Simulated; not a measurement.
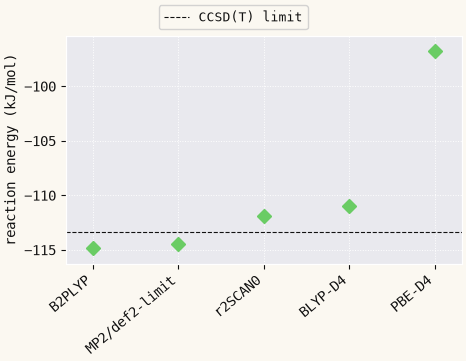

Electronic reaction energy of C₂H₇BrSi ([SiH3]CCBr) + SnSiH₄O₂ ([OH][Sn][O][SiH3]) [singlet] → SnSi₂H₆O₂ ([SiH3][O][Sn][O][SiH3]) [singlet] + C₂H₅Br (CCBr) (SMILES in brackets) at several levels (functionals in def2-TZVPP unless a basis is named), isolated molecules at PBE0-D4 triple-zeta geometries, minima by their frequencies, no zero-point or thermal terms. The line is frozen-core CCSD(T) at the basis limit (MP2 extrapolated from triple and quadruple zeta, plus CCSD(T) less MP2 in a smaller set). B2PLYP holds a correlation term that converges slowly with the basis, so part of the distance to the limit is basis error. No dispersion term is added to B2PLYP and r2SCAN0. Core potentials past Kr.

> Which level comes closest to the line (CCSD(T) limit), and which misses most?

Closest MP2/def2-limit (−114.4 kJ/mol), against −113.4 kJ/mol; farthest PBE-D4 (−96.8 kJ/mol).

> What range do the values span, the line included?

From −114.9 kJ/mol (B2PLYP) to −96.8 kJ/mol (PBE-D4).

Caveats: no scalar relativity up to krypton; outer-core shells are correlated without core-valence functions, which makes the correlated values less sure; spin-orbit coupling is left out, and with Sn it can shift these values; one conformer of each flexible molecule.
